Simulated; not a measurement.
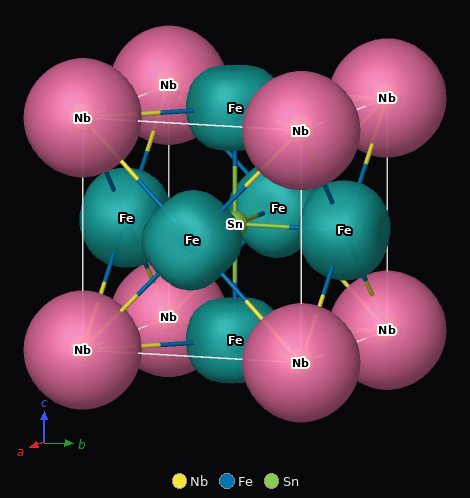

NbFe3Sn. Isosurfaces of the spin density at +0.1 (teal) and −0.1 e/Å³ (pink), seen slightly off an axis. Sticks mark near contacts.

Space group Pm-3m; started from the cubic perovskite_221 prototype, which need not be the ambient phase; spin-polarised.

These are results of DFT PBE, scalar-relativistic, plane waves, PAW, not measurements.

Q: Which atoms carry the moments, and with what signs?

A: The largest spin moments sit on Nb: −1.9 μB; Fe: +2.6 μB (×3) in one cell of 5 atoms: ferrimagnetic (opposed moments on unlike sites) in this solution. The cell of the calculation (5 atoms) carries 5.4 μB of net spin moment.

Time and hardware: the PBE cell relaxation behind this (5 atoms in its input) took 67 s of wall time on one thread of Arm Neoverse V2, with a peak memory of 0.59 GiB. The host was shared, and the program was a development build.
